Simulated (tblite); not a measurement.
## Geometry relaxation of C₄H₉AlO

- system: C₄H₉AlO
- method: GFN2-xTB geometry optimisation, gas phase (tblite 0.8.0)

It belongs to a series of runs on one base structure; here: constitutional isomer.

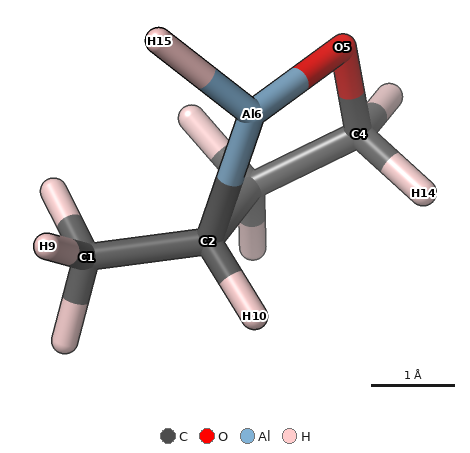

The input geometry (stick view, seen at a tilt; atoms are numbered from 1 in the order of the input). Sticks mark near contacts. Bond lengths as drawn: Al–C 2.02 Å, Al–H 1.62 Å, Al–O 1.85 Å, C–C 1.49 to 1.53 Å, C–H 1.10 to 1.12 Å and C–O 1.39 Å.

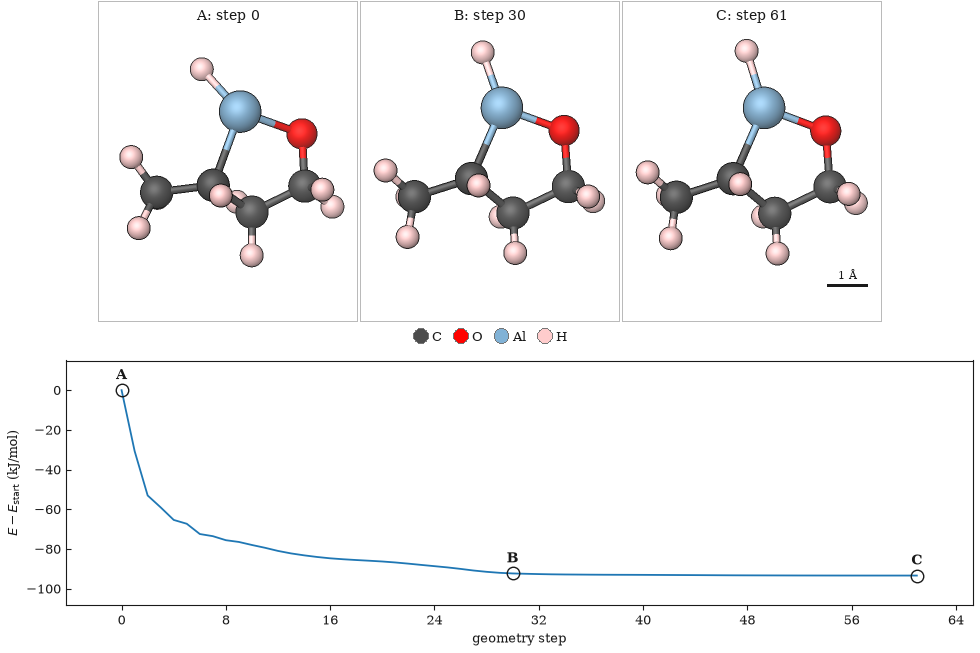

Frames of the relaxation (ball-and-stick view, seen at a tilt) above the curves, on which the letters mark them (steps are counted from 0).

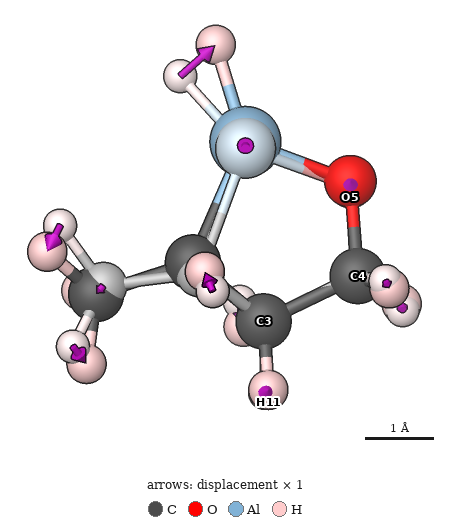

Start (faint) and end (solid) with the displacements as pink arrows, at true length (ball-and-stick view, seen at a tilt). The two geometries are laid on each other by the best rigid fit. Over 61 geometry steps the energy falls by 93.4 kJ/mol. Largest force component: 2.3 eV/Å at the start, 0.009 eV/Å at the end. H15 moves most after the best rigid fit: 0.72 Å. Largest moves by element: H 0.72 Å, Al 0.34 Å, C 0.25 Å, O 0.24 Å. Among the contacts that change: O5–Al6 1.854 → 1.681 Å, Al6–H15 1.618 → 1.517 Å, C3–C4 1.487 → 1.543 Å, C1–C2 1.490 → 1.531 Å. Among the angles that change: C2–Al6–H15 120.1° → 139.7°, C1–C2–Al6 111.8° → 124.6°, C4–O5–Al6 100.4° → 112.8°. (Atoms are counted from 1 in the order of the input.)

The input and output of the run follow.

### Input
```
{"job": {"kind": "relax", "xc": "GFN2-xTB", "basis": "xTB"}, "charge": 0, "multiplicity": 1}
C     -1.897000     0.021000    -0.064200
C     -0.542300    -0.527200     0.226300
C      0.478100    -0.162500    -0.849000
C      1.837500    -0.248500    -0.252600
O      1.989400     0.742000     0.713400
Al     0.405300     0.535900     1.654700
H     -2.519700    -0.723900    -0.624900
H     -1.727000     0.934200    -0.693600
H     -2.452400     0.342800     0.845300
H     -0.543900    -1.605000     0.467000
H      0.315600    -0.791900    -1.736300
H      0.287900     0.918000    -1.066100
H      2.559400    -0.007300    -1.050100
H      2.107100    -1.260800     0.110000
H     -0.302600     1.841300     2.298200
```

The first line tells a small driver script what to run in tblite; the rest is the geometry in Å.

Command:
```bash
OMP_NUM_THREADS=1 python <driver script> task.json out
```

### Output
```
step      E/eV     max force
  0    -497.32601    2.777
  1    -497.64383    2.035
  2    -497.87579    1.105
  3    -497.93798    0.886
  4    -498.00339    0.595
  5    -498.02337    0.565
  6    -498.07693    0.414
  7    -498.08812    0.341
  8    -498.10920    0.310
  9    -498.11835    0.264
 10    -498.13419    0.302
 11    -498.14875    0.328
 12    -498.16514    0.334
 13    -498.17816    0.284
 14    -498.18822    0.246
 15    -498.19677    0.197
 16    -498.20372    0.180
 17    -498.20863    0.178
 18    -498.21268    0.183
 19    -498.21634    0.146
 20    -498.22031    0.168
 21    -498.22539    0.192
 22    -498.23158    0.221
 23    -498.23825    0.243
 24    -498.24472    0.260
 25    -498.25121    0.216
 26    -498.25894    0.266
 27    -498.26741    0.273
 28    -498.27423    0.191
 29    -498.27946    0.144
 30    -498.28267    0.125
 31    -498.28447    0.119
 32    -498.28604    0.091
 33    -498.28728    0.074
 34    -498.28808    0.060
 35    -498.28857    0.047
 36    -498.28908    0.068
 37    -498.28945    0.060
 38    -498.28969    0.031
 39    -498.28988    0.037
 40    -498.29012    0.039
 41    -498.29044    0.059
 42    -498.29078    0.056
 43    -498.29109    0.045
 44    -498.29140    0.040
 45    -498.29177    0.047
 46    -498.29217    0.049
 47    -498.29250    0.039
 48    -498.29270    0.030
 49    -498.29285    0.032
 50    -498.29303    0.043
 51    -498.29321    0.040
 52    -498.29336    0.025
 53    -498.29345    0.019
 54    -498.29352    0.023
 55    -498.29358    0.025
 56    -498.29363    0.017
 57    -498.29366    0.015
 58    -498.29369    0.012
 59    -498.29370    0.012
 60    -498.29372    0.011
 61    -498.29373    0.009
```

### Trajectory as extended XYZ (Å, eV, eV/Å), 15 of the 62 frames kept, from step=0 to step=61
```
15
Properties=species:S:1:pos:R:3:forces:R:3 step=0 energy=-497.32601
C    -1.8970    0.0210   -0.0642   -1.2390   0.5010  -0.5890
C    -0.5423   -0.5272    0.2263    0.6710  -0.4430   1.3370
C     0.4781   -0.1625   -0.8490   -1.5880  -0.0580  -0.3400
C     1.8375   -0.2485   -0.2526    1.6110  -0.0590  -1.0620
O     1.9894    0.7420    0.7134   -1.5710  -0.3590   2.2620
Al    0.4053    0.5359    1.6547    1.3080   1.8970  -1.0410
H    -2.5197   -0.7239   -0.6249    0.3510   0.7680   0.3690
H    -1.7270    0.9342   -0.6936   -0.6130  -0.7600   0.5150
H    -2.4524    0.3428    0.8453    0.2700  -0.2800  -0.5750
H    -0.5439   -1.6050    0.4670   -0.1590  -0.0270  -0.6120
H     0.3156   -0.7919   -1.7363    0.3360   0.2620   0.0090
H     0.2879    0.9180   -1.0661    0.3300  -0.8490  -0.2880
H     2.5594   -0.0073   -1.0501    0.2090  -0.0790   0.0310
H     2.1071   -1.2608    0.1100   -0.3010   0.2390  -0.0060
H    -0.3026    1.8413    2.2982    0.3850  -0.7530  -0.0090
15
Properties=species:S:1:pos:R:3:forces:R:3 step=4 energy=-498.00339
C    -1.9100    0.0203   -0.0584   -0.2920   0.1120  -0.0680
C    -0.5347   -0.5236    0.3000    0.1910  -0.1040  -0.1680
C     0.4508   -0.1871   -0.8373   -0.0180   0.0820  -0.1470
C     1.8641   -0.2387   -0.2788    0.3080  -0.1010  -0.0470
O     1.9418    0.6711    0.8200    0.2890  -0.1370   0.1030
Al    0.4408    0.6950    1.5822   -0.0170  -0.0860  -0.5350
H    -2.5177   -0.6908   -0.6193    0.0420  -0.0150   0.0380
H    -1.7799    0.9099   -0.6779   -0.1410  -0.0250   0.0810
H    -2.4599    0.3289    0.8261   -0.1550  -0.0690   0.1040
H    -0.5632   -1.6175    0.4176   -0.0900   0.1250  -0.0180
H     0.3327   -0.7858   -1.7467    0.0560  -0.1150   0.1690
H     0.3004    0.8666   -1.1020   -0.0570  -0.0950  -0.1530
H     2.6043    0.0140   -1.0557   -0.0840   0.1750   0.3170
H     2.0895   -1.2383    0.0990    0.0600  -0.1170  -0.1360
H    -0.2634    1.7839    2.3089   -0.0890   0.3700   0.4580
15
Properties=species:S:1:pos:R:3:forces:R:3 step=9 energy=-498.11835
C    -1.9449    0.0251   -0.0556    0.0410  -0.0400  -0.0420
C    -0.5459   -0.5067    0.2680    0.1070   0.1690   0.1730
C     0.4648   -0.1916   -0.8550    0.0500  -0.0620   0.0140
C     1.8930   -0.2519   -0.2686   -0.1160   0.0300  -0.0110
O     1.9888    0.6090    0.8707   -0.1790  -0.1380  -0.0750
Al    0.4260    0.7784    1.4962   -0.0800  -0.0480   0.2380
H    -2.5251   -0.7006   -0.6166   -0.1370  -0.0510  -0.0890
H    -1.8406    0.9233   -0.6589   -0.1420   0.1230  -0.0150
H    -2.4978    0.2958    0.8447    0.0120  -0.0980  -0.0140
H    -0.5891   -1.5979    0.4039    0.0180   0.1910   0.0640
H     0.3625   -0.8388   -1.7282    0.1190  -0.0640  -0.0110
H     0.2936    0.8481   -1.1656    0.1050  -0.0830  -0.1130
H     2.6326    0.0752   -1.0072   -0.0140  -0.0290   0.0440
H     2.1149   -1.2794    0.0479    0.0540   0.1460  -0.1190
H    -0.2372    1.8200    2.4026    0.1620  -0.0450  -0.0430
15
Properties=species:S:1:pos:R:3:forces:R:3 step=13 energy=-498.17816
C    -1.9766    0.0271   -0.0798   -0.0160   0.0500   0.0310
C    -0.5533   -0.4392    0.2546   -0.0880  -0.0430  -0.1710
C     0.4775   -0.2037   -0.8770   -0.0220   0.0090   0.0110
C     1.8918   -0.2575   -0.2680    0.0760   0.0620  -0.0410
O     1.9513    0.5483    0.9012    0.0790  -0.0420   0.1130
Al    0.4088    0.8024    1.5277    0.0090  -0.2110  -0.0330
H    -2.5566   -0.7183   -0.6348    0.2050   0.1830  -0.0720
H    -1.9315    0.9643   -0.6400   -0.1250  -0.1530  -0.0160
H    -2.5148    0.2301    0.8473   -0.0610  -0.0060  -0.0420
H    -0.5936   -1.5198    0.4378    0.0660  -0.0030   0.1610
H     0.4231   -0.9120   -1.7106   -0.1230   0.0640   0.0800
H     0.3246    0.8173   -1.2522    0.0690  -0.1420  -0.1110
H     2.6463    0.1150   -0.9664   -0.0450   0.0940  -0.1270
H     2.1614   -1.2924   -0.0274   -0.0920   0.0720   0.1300
H    -0.1628    1.8464    2.4658    0.0670   0.0650   0.0850
15
Properties=species:S:1:pos:R:3:forces:R:3 step=17 energy=-498.20863
C    -1.9963    0.0339   -0.0889   -0.0120  -0.0230  -0.0410
C    -0.5652   -0.4028    0.2316    0.0580   0.0270   0.1570
C     0.4838   -0.2115   -0.8880   -0.0140   0.0160  -0.0110
C     1.8991   -0.2489   -0.2689   -0.0320  -0.0160   0.0510
O     1.9434    0.5011    0.9366    0.0550   0.0420  -0.0150
Al    0.3997    0.7843    1.5504    0.0780   0.0770   0.0390
H    -2.5433   -0.7042   -0.6700    0.0200  -0.1100  -0.1380
H    -2.0095    0.9719   -0.6365    0.0540   0.0910  -0.0290
H    -2.5395    0.1893    0.8427   -0.0640   0.0010  -0.0230
H    -0.5844   -1.4719    0.4879   -0.0020  -0.0130  -0.0040
H     0.4342   -0.9507   -1.6890   -0.1020  -0.0820   0.0000
H     0.3544    0.7782   -1.3303   -0.0710   0.0750  -0.0380
H     2.6430    0.1584   -0.9646   -0.0900   0.0410   0.0310
H     2.1740   -1.2841   -0.0488    0.0210  -0.0180   0.0430
H    -0.0979    1.8652    2.5139    0.0990  -0.1080  -0.0230
15
Properties=species:S:1:pos:R:3:forces:R:3 step=22 energy=-498.23158
C    -2.0048    0.0310   -0.1110    0.0290   0.0160   0.0000
C    -0.5678   -0.3727    0.2549   -0.1420  -0.0130  -0.1690
C     0.4710   -0.2113   -0.8848   -0.0600  -0.0230   0.0680
C     1.8884   -0.2460   -0.2629    0.0180   0.0300  -0.0350
O     1.9631    0.4949    0.9474   -0.0330   0.0280  -0.0410
Al    0.4300    0.7860    1.5649   -0.0490   0.0440   0.0160
H    -2.5040   -0.7179   -0.7353    0.1180   0.1050   0.0700
H    -2.0248    0.9870   -0.6386    0.0680  -0.1080   0.0250
H    -2.5816    0.1617    0.8081   -0.0360  -0.0930  -0.1510
H    -0.5772   -1.4438    0.5185   -0.0240   0.0630   0.0310
H     0.3930   -0.9854   -1.6580    0.0130   0.0630   0.1190
H     0.3423    0.7634   -1.3746   -0.0330  -0.1060   0.1390
H     2.6071    0.1930   -0.9571    0.1040  -0.0510  -0.1030
H     2.1827   -1.2758   -0.0406   -0.0110  -0.0090  -0.0940
H    -0.0218    1.8438    2.5471    0.0390   0.0520   0.1250
15
Properties=species:S:1:pos:R:3:forces:R:3 step=26 energy=-498.25894
C    -2.0225    0.0305   -0.1555   -0.0110  -0.0130   0.0120
C    -0.5944   -0.3015    0.2636    0.1390  -0.0490   0.2210
C     0.4494   -0.2228   -0.8684    0.1170  -0.0020  -0.0130
C     1.8801   -0.2349   -0.2683    0.0720   0.0030  -0.0160
O     1.9648    0.4644    0.9619   -0.0820   0.0400  -0.0330
Al    0.4512    0.8131    1.5932   -0.1040   0.0560   0.0110
H    -2.4256   -0.7196   -0.8337    0.0180  -0.0130  -0.1380
H    -2.0664    1.0026   -0.6337   -0.0170   0.0930  -0.1220
H    -2.6696    0.0659    0.7170   -0.0390  -0.0120   0.0650
H    -0.5803   -1.3531    0.5888   -0.0770  -0.0990   0.1350
H     0.3571   -1.0518   -1.5707    0.0110  -0.0700  -0.0680
H     0.3234    0.6994   -1.4358   -0.0420   0.1460   0.0470
H     2.5826    0.2423   -0.9567    0.0210  -0.0620  -0.1200
H     2.2084   -1.2627   -0.0889   -0.0230  -0.0310  -0.0500
H     0.1376    1.8363    2.6654    0.0160   0.0120   0.0690
15
Properties=species:S:1:pos:R:3:forces:R:3 step=30 energy=-498.28267
C    -2.0081    0.0263   -0.1751    0.0400   0.0010  -0.0370
C    -0.5943   -0.3061    0.3112   -0.0510  -0.0430  -0.0500
C     0.4388   -0.2248   -0.8405   -0.0920  -0.0200  -0.0080
C     1.8800   -0.2268   -0.2823   -0.0700  -0.0260  -0.0320
O     1.9573    0.5065    0.9280    0.0390  -0.0070  -0.0550
Al    0.4548    0.8291    1.6084    0.0660   0.0120  -0.0410
H    -2.3530   -0.7129   -0.8992    0.0060  -0.0210  -0.0380
H    -2.0236    1.0023   -0.6594   -0.0500  -0.0120   0.0670
H    -2.7136    0.0368    0.6540    0.0330   0.0330  -0.0160
H    -0.5986   -1.3580    0.6420   -0.0310  -0.0150   0.0870
H     0.3126   -1.0569   -1.5374    0.0810   0.0480  -0.0820
H     0.2800    0.7099   -1.3863    0.0380  -0.0110   0.0160
H     2.5705    0.2190   -1.0083   -0.0330  -0.0040   0.0400
H     2.1988   -1.2572   -0.0950    0.0280   0.0230   0.0620
H     0.1939    1.8206    2.7179   -0.0030   0.0420   0.0850
15
Properties=species:S:1:pos:R:3:forces:R:3 step=35 energy=-498.28857
C    -2.0072    0.0222   -0.1851    0.0110   0.0100   0.0050
C    -0.5995   -0.3084    0.3155    0.0220   0.0280   0.0090
C     0.4300   -0.2315   -0.8377    0.0390  -0.0110  -0.0040
C     1.8727   -0.2292   -0.2872    0.0230  -0.0080   0.0250
O     1.9590    0.5122    0.9165   -0.0040   0.0400   0.0070
Al    0.4636    0.8420    1.6092   -0.0210  -0.0130  -0.0370
H    -2.3354   -0.7121   -0.9224   -0.0180  -0.0050  -0.0020
H    -2.0293    1.0040   -0.6545    0.0000   0.0130   0.0030
H    -2.7201    0.0289    0.6357   -0.0230  -0.0360   0.0190
H    -0.6097   -1.3542    0.6717   -0.0080   0.0320  -0.0050
H     0.3173   -1.0551   -1.5462    0.0030   0.0000  -0.0370
H     0.2769    0.7065   -1.3786   -0.0090   0.0070   0.0080
H     2.5603    0.2164   -1.0152   -0.0300  -0.0160  -0.0090
H     2.2019   -1.2536   -0.0889   -0.0020  -0.0160   0.0290
H     0.2152    1.8198    2.7453    0.0160  -0.0250  -0.0090
15
Properties=species:S:1:pos:R:3:forces:R:3 step=39 energy=-498.28988
C    -2.0063    0.0222   -0.1844   -0.0190   0.0000   0.0000
C    -0.5978   -0.3091    0.3140   -0.0200  -0.0080  -0.0110
C     0.4330   -0.2343   -0.8384   -0.0160   0.0170   0.0000
C     1.8738   -0.2316   -0.2840   -0.0100   0.0020  -0.0100
O     1.9595    0.5231    0.9120    0.0020   0.0040  -0.0190
Al    0.4617    0.8435    1.6029   -0.0010   0.0120  -0.0050
H    -2.3375   -0.7115   -0.9222    0.0020   0.0140   0.0030
H    -2.0277    1.0053   -0.6516   -0.0150   0.0040   0.0040
H    -2.7198    0.0249    0.6373    0.0080  -0.0190   0.0000
H    -0.6133   -1.3519    0.6747    0.0100  -0.0120  -0.0060
H     0.3216   -1.0487   -1.5595    0.0020  -0.0010   0.0290
H     0.2770    0.7087   -1.3699    0.0210   0.0140  -0.0100
H     2.5550    0.2088   -1.0196    0.0300  -0.0220  -0.0010
H     2.2009   -1.2554   -0.0770   -0.0010   0.0110   0.0240
H     0.2154    1.8141    2.7438    0.0080  -0.0150   0.0000
15
Properties=species:S:1:pos:R:3:forces:R:3 step=44 energy=-498.29140
C    -2.0127    0.0218   -0.1882    0.0250  -0.0120  -0.0020
C    -0.6033   -0.3032    0.3126    0.0350   0.0100   0.0040
C     0.4314   -0.2320   -0.8377    0.0150  -0.0070  -0.0070
C     1.8725   -0.2316   -0.2837    0.0100   0.0010   0.0060
O     1.9594    0.5386    0.9009    0.0030   0.0390  -0.0030
Al    0.4613    0.8538    1.5932    0.0090  -0.0140   0.0100
H    -2.3317   -0.7053   -0.9363   -0.0070  -0.0130  -0.0270
H    -2.0413    1.0104   -0.6440   -0.0280  -0.0070   0.0280
H    -2.7284   -0.0002    0.6306   -0.0030   0.0180   0.0050
H    -0.6139   -1.3439    0.6817   -0.0010   0.0070  -0.0260
H     0.3212   -1.0501   -1.5536   -0.0150  -0.0020  -0.0080
H     0.2843    0.7114   -1.3722   -0.0060  -0.0140  -0.0050
H     2.5587    0.1923   -1.0256    0.0060  -0.0170   0.0110
H     2.1987   -1.2513   -0.0558   -0.0320  -0.0130  -0.0110
H     0.2393    1.7974    2.7563   -0.0110   0.0210   0.0260
15
Properties=species:S:1:pos:R:3:forces:R:3 step=48 energy=-498.29270
C    -2.0146    0.0182   -0.1879    0.0000   0.0150   0.0050
C    -0.6008   -0.3016    0.3074   -0.0080   0.0060   0.0080
C     0.4358   -0.2295   -0.8412   -0.0190  -0.0010  -0.0030
C     1.8739   -0.2321   -0.2811   -0.0110  -0.0040  -0.0100
O     1.9605    0.5628    0.8877    0.0050  -0.0070  -0.0030
Al    0.4619    0.8593    1.5877    0.0030  -0.0010   0.0110
H    -2.3357   -0.7016   -0.9438    0.0210   0.0030   0.0180
H    -2.0585    1.0121   -0.6293    0.0170   0.0150  -0.0130
H    -2.7266   -0.0109    0.6347    0.0060  -0.0290   0.0020
H    -0.6123   -1.3432    0.6729    0.0170   0.0010  -0.0080
H     0.3218   -1.0471   -1.5569    0.0080   0.0030  -0.0180
H     0.2930    0.7156   -1.3731   -0.0120  -0.0080  -0.0190
H     2.5691    0.1688   -1.0267    0.0070   0.0000  -0.0020
H     2.1858   -1.2521   -0.0353   -0.0200  -0.0040   0.0160
H     0.2425    1.7894    2.7632   -0.0130   0.0130   0.0150
15
Properties=species:S:1:pos:R:3:forces:R:3 step=52 energy=-498.29336
C    -2.0136    0.0197   -0.1864    0.0050  -0.0070   0.0060
C    -0.5995   -0.2999    0.3072    0.0150  -0.0010  -0.0130
C     0.4342   -0.2280   -0.8436    0.0170   0.0120  -0.0130
C     1.8717   -0.2326   -0.2819   -0.0030   0.0020   0.0080
O     1.9614    0.5729    0.8807   -0.0170  -0.0150   0.0020
Al    0.4644    0.8600    1.5895    0.0010   0.0210   0.0000
H    -2.3306   -0.6997   -0.9441    0.0120   0.0020  -0.0040
H    -2.0599    1.0151   -0.6256    0.0070  -0.0070   0.0140
H    -2.7249   -0.0206    0.6361   -0.0010   0.0040   0.0010
H    -0.6073   -1.3434    0.6669   -0.0020   0.0010   0.0130
H     0.3212   -1.0444   -1.5616    0.0010  -0.0020   0.0070
H     0.2920    0.7157   -1.3772   -0.0100   0.0130  -0.0120
H     2.5735    0.1573   -1.0279   -0.0140  -0.0150   0.0040
H     2.1734   -1.2527   -0.0226   -0.0070   0.0060  -0.0060
H     0.2396    1.7886    2.7686   -0.0050  -0.0120  -0.0080
15
Properties=species:S:1:pos:R:3:forces:R:3 step=57 energy=-498.29366
C    -2.0121    0.0187   -0.1852   -0.0070  -0.0010  -0.0040
C    -0.5969   -0.2979    0.3055   -0.0120   0.0040   0.0060
C     0.4345   -0.2254   -0.8469   -0.0050  -0.0030   0.0070
C     1.8696   -0.2330   -0.2815    0.0010  -0.0010  -0.0020
O     1.9597    0.5763    0.8779    0.0060   0.0010   0.0000
Al    0.4641    0.8652    1.5877   -0.0040   0.0010  -0.0030
H    -2.3251   -0.6979   -0.9469    0.0020   0.0000  -0.0040
H    -2.0613    1.0158   -0.6192    0.0020   0.0040   0.0040
H    -2.7243   -0.0272    0.6363    0.0080  -0.0020   0.0000
H    -0.6045   -1.3407    0.6676    0.0130   0.0040   0.0060
H     0.3222   -1.0439   -1.5624   -0.0030   0.0010  -0.0030
H     0.2909    0.7178   -1.3824    0.0050  -0.0040   0.0040
H     2.5743    0.1481   -1.0281    0.0070   0.0060  -0.0030
H     2.1654   -1.2530   -0.0168   -0.0060  -0.0070  -0.0040
H     0.2392    1.7852    2.7724   -0.0060  -0.0020  -0.0040
15
Properties=species:S:1:pos:R:3:forces:R:3 step=61 energy=-498.29373
C    -2.0123    0.0183   -0.1857    0.0040   0.0020   0.0020
C    -0.5974   -0.2965    0.3059    0.0090  -0.0010  -0.0020
C     0.4339   -0.2252   -0.8467    0.0030   0.0000  -0.0030
C     1.8692   -0.2332   -0.2817    0.0000  -0.0020  -0.0010
O     1.9598    0.5760    0.8779   -0.0010  -0.0030  -0.0020
Al    0.4637    0.8664    1.5869    0.0070   0.0020  -0.0010
H    -2.3231   -0.6976   -0.9489   -0.0040   0.0030  -0.0010
H    -2.0613    1.0166   -0.6172   -0.0040   0.0010  -0.0020
H    -2.7237   -0.0292    0.6360   -0.0060  -0.0060   0.0000
H    -0.6016   -1.3387    0.6699    0.0000   0.0000   0.0040
H     0.3214   -1.0440   -1.5620   -0.0050   0.0010   0.0020
H     0.2911    0.7173   -1.3834    0.0010   0.0020   0.0040
H     2.5748    0.1476   -1.0282   -0.0020  -0.0010   0.0040
H     2.1627   -1.2542   -0.0176    0.0020   0.0010  -0.0010
H     0.2382    1.7844    2.7728   -0.0060   0.0010  -0.0020
```

### Results in brief

- outcome: converged
- total energy: −498.2937 eV
- hardware: 1 CPU thread, shared host
- wall time: 0.62 s
- peak memory: 0.18 GiB

Hardware used: one thread of Intel Xeon at 2.7 GHz. The machine was shared with other jobs.
